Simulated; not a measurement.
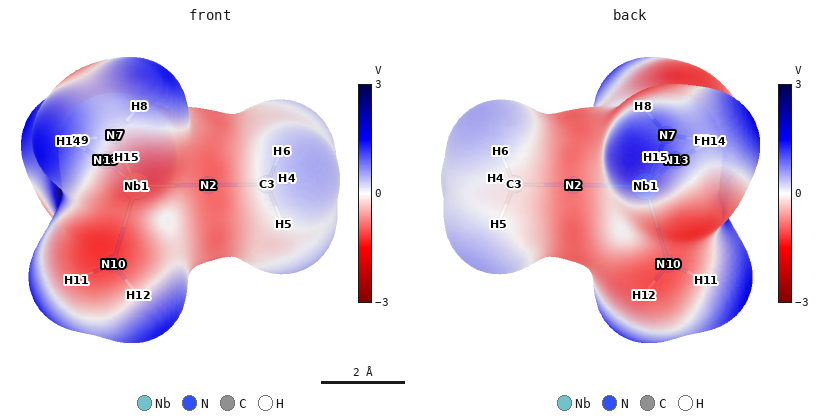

CH9N4Nb. The molecular electrostatic potential painted on the density surface at 0.002 e/bohr³, seen from the front and from behind; the colour scale runs from red (negative) to blue (positive).

Geometry: PBE0-D4/def2-SVP; core potentials replace the inner electrons of Nb.

Method: RKS PBE0-D4/def2-TZVP.

The calculation's input:

```
crystal:
  periodic: [false, false, false]
  atoms:
    - {symbol: Nb, position_ang: [-0.002515, 0.000214, -0.616251]}
    - {symbol: N, position_ang: [0.005092, -0.000365, 1.135613]}
    - {symbol: C, position_ang: [0.010708, -0.000803, 2.552070]}
    - {symbol: H, position_ang: [0.891107, 0.533576, 2.955070]}
    - {symbol: H, position_ang: [-0.889963, 0.492875, 2.962130]}
    - {symbol: H, position_ang: [0.035815, -1.029233, 2.958014]}
    - {symbol: N, position_ang: [1.894711, -0.028215, -1.229738]}
    - {symbol: H, position_ang: [2.712413, -0.247436, -0.668437]}
    - {symbol: H, position_ang: [2.203490, 0.371441, -2.113407]}
    - {symbol: N, position_ang: [-0.930394, 1.659975, -1.217005]}
    - {symbol: H, position_ang: [-1.436584, 1.731298, -2.097134]}
    - {symbol: H, position_ang: [-1.145579, 2.475464, -0.650943]}
    - {symbol: N, position_ang: [-0.979726, -1.630641, -1.217966]}
    - {symbol: H, position_ang: [-0.793655, -2.100981, -2.101200]}
    - {symbol: H, position_ang: [-1.574920, -2.227159, -0.650817]}
basis:
  gaussian: {orbitals: def2-TZVP, initial_orbitals: start.molden}
hamiltonian: {xc: pbe0, dispersion: d4}
scf: {omitted_lower_state_checks: [starts]}
output: {orbitals: {seedname: orbitals}}
```

Command:

```sh
dft run in.yaml --threads 2 --pin off --events-out ev --progress --plain --max-ram 32768MiB --backend cpu
```

> Where is the surface potential most negative and most positive?

The most negative region (about −1.2 V) lies over N7, N10 and N13, the most positive (about +2.6 V) over Nb1.

Timing: the PBE0-D4/def2-TZVP single point behind this (15 atoms in its input) took 5.5 s of wall time on 2 threads of AMD EPYC 7R13. The host was shared, so the time is rough. The program was a development build.
